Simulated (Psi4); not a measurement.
## Single-point calculation, with input and output: GaHClO (charge +1)

The run: single-point calculation of GaHClO, charge +1. Method and program: B3LYP/aug-pcseg-0, RKS (Psi4 1.11).

The geometry is that of the parent species in another charge or spin state. The geometry comes from this level: PBE0-D4/def2-TZVP.

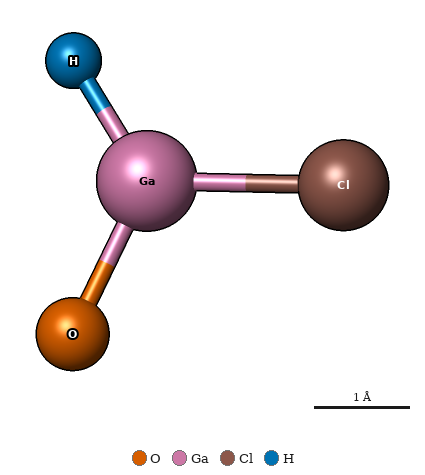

**Figure 1.** The input geometry (ball-and-stick view, seen at a tilt). Sticks mark near contacts.

Input (job.dat):
```
memory 1600 mb

molecule {
  1 1
  O     -3.28774551    -0.22242076    -0.40099988
  Ga     0.05839254     0.27268748    -0.11565124
  Cl     1.98553524    -2.94287049     1.33943788
  H      1.34869754     2.77884227    -0.86114819
  units bohr
  symmetry c1
}

set {
  basis                aug-pcseg-0
  puream               true
  scf_type             pk
  dft_radial_points    99
  dft_spherical_points 590
}

energy("b3lyp")
```

Machine: 1 thread of AMD EPYC 7571, 16 GiB of memory available, shared host.

Launch command:
```bash
psi4 job.dat job.out -n 1
```

The program's output:
```
Psi4 1.11 release

   => Loading Basis Set <=

    Name: AUG-PCSEG-0
    Role: ORBITAL
    Keyword: BASIS

         ---------------------------------------------------------
                                   SCF
                              RKS Reference
                        1 Threads,   1525 MiB Core
         ---------------------------------------------------------

  ==> Geometry <==

    Molecular point group: c1
    Full point group: C1

    Geometry (in Bohr), charge = 1, multiplicity = 1:

       Center              X                  Y                   Z               Mass
    ------------   -----------------  -----------------  -----------------  -----------------
         O           -3.471609795612     0.479586415784    -0.662258546373    15.994914619570
         GA          -0.125471745612     0.974694655784    -0.376909906373    68.925573500000
         CL           1.801670954388    -2.240863314216     1.078179213627    34.968852682000
         H            1.164833254388     3.480849445784    -1.122406856373     1.007825032230

  Running in c1 symmetry.

  Rotational constants: A =      0.53708  B =      0.11750  C =      0.09641 [cm^-1]
  Rotational constants: A =  16101.19618  B =   3522.54846  C =   2890.23555 [MHz]
  Nuclear repulsion =  240.936455086215517

  Charge       = 1
  Multiplicity = 1
  Electrons    = 56
  Nalpha       = 28
  Nbeta        = 28

  ==> Algorithm <==

  SCF Algorithm Type is PK.
  DIIS enabled.
  MOM disabled.
  Fractional occupation disabled.
  Guess Type is SAD.
  Energy threshold   = 1.00e-06
  Density threshold  = 1.00e-06
  Integral threshold = 1.00e-12

  ==> Primary Basis <==

  Basis Set: AUG-PCSEG-0
    Blend: AUG-PCSEG-0
    Number of shells: 31
    Number of basis functions: 59
    Number of Cartesian functions: 60
    Spherical Harmonics?: true
    Max angular momentum: 2

  ==> DFT Potential <==

   => LibXC <=

    Version 7.1.2

   => Composite Functional: B3LYP <=

    B3LYP Hyb-GGA Exchange-Correlation Functional

    Deriv               =              1
    GGA                 =           TRUE
    Meta                =          FALSE

    Exchange Hybrid     =           TRUE
    MP2 Hybrid          =          FALSE

   => Exchange Functionals <=

    0.0800   Slater exchange
    0.7200         Becke 88

   => Exact (HF) Exchange <=

    0.2000               HF

   => Correlation Functionals <=

    0.1900   Vosko, Wilk & Nusair (VWN5_RPA)
    0.8100   Lee, Yang & Parr

   => LibXC Density Thresholds  <==

    XC_HYB_GGA_XC_B3LYP:  1.00E-15

   => Molecular Quadrature <=

    Radial Scheme          =       TREUTLER
    Pruning Scheme         =           NONE
    Nuclear Scheme         =       TREUTLER

    Blocking Scheme        =         OCTREE
    BS radius alpha        =              1
    Pruning alpha          =              1
    Radial Points          =             99
    Spherical Points       =            590
    Total Points           =         227153
    Total Blocks           =           1741
    Max Points             =            256
    Max Functions          =             57
    Weights Tolerance      =       1.00E-15

  ==> Integral Setup <==

  Using in-core PK algorithm.
   Calculation information:
      Number of atoms:                   4
      Number of AO shells:              31
      Number of primitives:             57
      Number of atomic orbitals:        60
      Number of basis functions:        59

      Integral cutoff                 1.00e-12
      Number of threads:                 1

  Performing in-core PK
  Using 3134670 doubles for integral storage.
  We computed 111794 shell quartets total.
  Whereas there are 123256 unique shell quartets.

  ==> DiskJK: Disk-Based J/K Matrices <==

    J tasked:                  Yes
    K tasked:                  Yes
    wK tasked:                  No
    Memory [MiB]:              851
    Schwarz Cutoff:          1E-12

  Cached 100.0% of DFT collocation blocks in 0.286 [GiB].

  Minimum eigenvalue in the overlap matrix is 5.4737696420E-03.
  Reciprocal condition number of the overlap matrix is 9.6134260124E-04.
    Using symmetric orthogonalization.

  ==> Pre-Iterations <==

  SCF Guess: Superposition of Atomic Densities via on-the-fly atomic UHF (no occupation information).

   -------------------------
    Irrep   Nso     Nmo
   -------------------------
     A         59      59
   -------------------------
    Total      59      59
   -------------------------

  ==> Iterations <==

                        Total Energy        Delta E     RMS |[F,P]|

   @RKS iter SAD: -2454.01355353470626   -2.45401e+03   0.00000e+00
   @RKS iter   1: -2455.72109927340080   -1.70755e+00   2.74556e-02 ADIIS/DIIS
   @RKS iter   2: -2447.22330594623872    8.49779e+00   4.37824e-02 ADIIS/DIIS
   @RKS iter   3: -2455.77297522793697   -8.54967e+00   2.51920e-02 ADIIS/DIIS
   @RKS iter   4: -2457.07758332013191   -1.30461e+00   1.13434e-02 ADIIS/DIIS
   @RKS iter   5: -2456.76083591394081    3.16747e-01   1.47799e-02 ADIIS/DIIS
   @RKS iter   6: -2457.26000127219368   -4.99165e-01   5.08239e-03 ADIIS/DIIS
   @RKS iter   7: -2457.30419250885643   -4.41912e-02   3.33532e-03 ADIIS/DIIS
   @RKS iter   8: -2457.11234066156339    1.91852e-01   1.00661e-02 ADIIS/DIIS
   @RKS iter   9: -2457.22744630003535   -1.15106e-01   7.06337e-03 ADIIS/DIIS
   @RKS iter  10: -2457.32831229230896   -1.00866e-01   1.28909e-03 ADIIS/DIIS
   @RKS iter  11: -2457.33190806720722   -3.59577e-03   1.29409e-04 ADIIS/DIIS
   @RKS iter  12: -2457.33195155358953   -4.34864e-05   4.18373e-05 DIIS
   @RKS iter  13: -2457.33195931738783   -7.76380e-06   1.75336e-05 DIIS
   @RKS iter  14: -2457.33196073591489   -1.41853e-06   2.05362e-05 DIIS
   @RKS iter  15: -2457.33196256490874   -1.82899e-06   7.01051e-06 DIIS
   @RKS iter  16: -2457.33196278183323   -2.16924e-07   1.22906e-06 DIIS
   @RKS iter  17: -2457.33196279036611   -8.53288e-09   7.73271e-07 DIIS
  Energy and wave function converged.

  ==> Post-Iterations <==

   Electrons on quadrature grid:
      Ntotal   =   56.0000029236 ; deviation = 2.924e-06

    Orbital Energies [Eh]
    ---------------------

    Doubly Occupied:

       1A   -372.678994     2A   -101.780031     3A    -45.758507
       4A    -41.013800     5A    -41.012438     6A    -41.011662
       7A    -19.544182     8A     -9.634106     9A     -7.530681
      10A     -7.517340    11A     -7.517064    12A     -5.754226
      13A     -4.140252    14A     -4.139656    15A     -4.136720
      16A     -1.277876    17A     -1.190037    18A     -1.179591
      19A     -1.177400    20A     -1.174795    21A     -1.156284
      22A     -1.078054    23A     -0.745596    24A     -0.656015
      25A     -0.648569    26A     -0.641049    27A     -0.595091
      28A     -0.586429

    Virtual:

      29A     -0.558195    30A     -0.298208    31A     -0.291551
      32A     -0.197660    33A     -0.149247    34A     -0.109812
      35A     -0.094472    36A     -0.087569    37A     -0.076570
      38A     -0.045711    39A     -0.033778    40A     -0.033163
      41A     -0.010878    42A      0.000694    43A      0.018911
      44A      0.034193    45A      0.066484    46A      0.092215
      47A      0.105478    48A      0.452527    49A      0.484329
      50A      0.496138    51A      0.614298    52A      0.706676
      53A      0.886016    54A      0.911249    55A      0.966851
      56A      1.145092    57A      1.329496    58A      1.340648
      59A      1.497286

    Final Occupation by Irrep:
              A
    DOCC [    28 ]
    NA   [    28 ]
    NB   [    28 ]

  @RKS Final Energy: -2457.33196279036611

   => Energetics <=

    Nuclear Repulsion Energy =            240.9364550862155170
    One-Electron Energy =               -3882.4787349192765760
    Two-Electron Energy =                1274.1529710480178892
    DFT Exchange-Correlation Energy =     -89.9426540053233907
    Empirical Dispersion Energy =           0.0000000000000000
    VV10 Nonlocal Energy =                  0.0000000000000000
    Total Energy =                      -2457.3319627903661058

Computation Completed

Properties will be evaluated at   0.000000,   0.000000,   0.000000 [a0]

Properties computed using the SCF density matrix

 Multipole Moments:

 ------------------------------------------------------------------------------------
     Multipole            Electronic (a.u.)      Nuclear  (a.u.)        Total (a.u.)
 ------------------------------------------------------------------------------------

 L = 1.  Multiply by 2.5417464519 to convert [e a0] to [Debye]
 Dipole X            :          0.1907400            0.1307370            0.3214770
 Dipole Y            :          1.5797592           -0.5616012            1.0181580
 Dipole Z            :         -0.5546194            0.2243643           -0.3302551
 Magnitude           :                                                    1.1176142

 ------------------------------------------------------------------------------------

	total time  =         13 seconds =       0.22 minutes

    Psi4 run time: 0:00:13.62
```

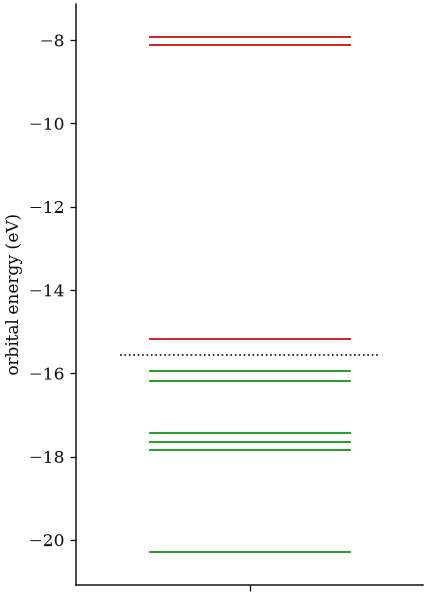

**Figure 2.** Orbital energies near the frontier; the dotted line parts filled from empty levels, and levels within 0.02 eV of each other stand side by side. Highest filled −15.96 eV, lowest empty −15.19 eV, 0.77 eV apart.

Key numbers:

- outcome: converged
- total energy: −2457.331963 hartree
- basis functions: 59
- HOMO: −15.96 eV
- LUMO: −15.19 eV
- wall time: 16 s
- peak memory: 0.54 GiB
